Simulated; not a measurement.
```sh
dft run in.yaml --threads 2 --pin off --events-out ev --progress --plain --max-ram 4352MiB
```

```yaml
crystal:
  periodic: [false, false, false]
  atoms:
    - {symbol: C, position_ang: [-0.531786, -0.270813, 0.035949]}
    - {symbol: I, position_ang: [0.928346, 1.108927, 1.070108]}
    - {symbol: H, position_ang: [-0.570960, 0.261994, -0.935482]}
    - {symbol: H, position_ang: [0.174400, -1.100117, -0.170575]}
basis:
  gaussian: {orbitals: "def2-TZVPPD.json"}
total_charge: -1
hamiltonian: {xc: {name: B3LYP}, dispersion: d4}
```

What structure does this define?

The species is CH2I(-). As SMILES it reads `[CH2-]I`. Among its groups: C–I bond. The point group is Cs. Coordination: 1 C trigonal pyramidal.

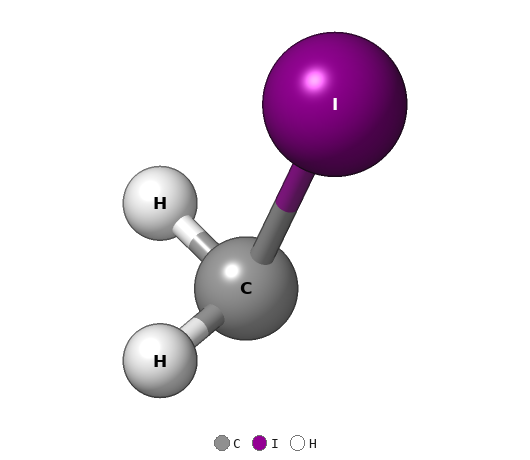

Cost: the B3LYP-D4/def2-TZVPPD run behind this (4 atoms in its input) took 4.1 s of wall time on 2 threads of AMD EPYC 7571. The host was shared, so the time is rough. The program was a development build.
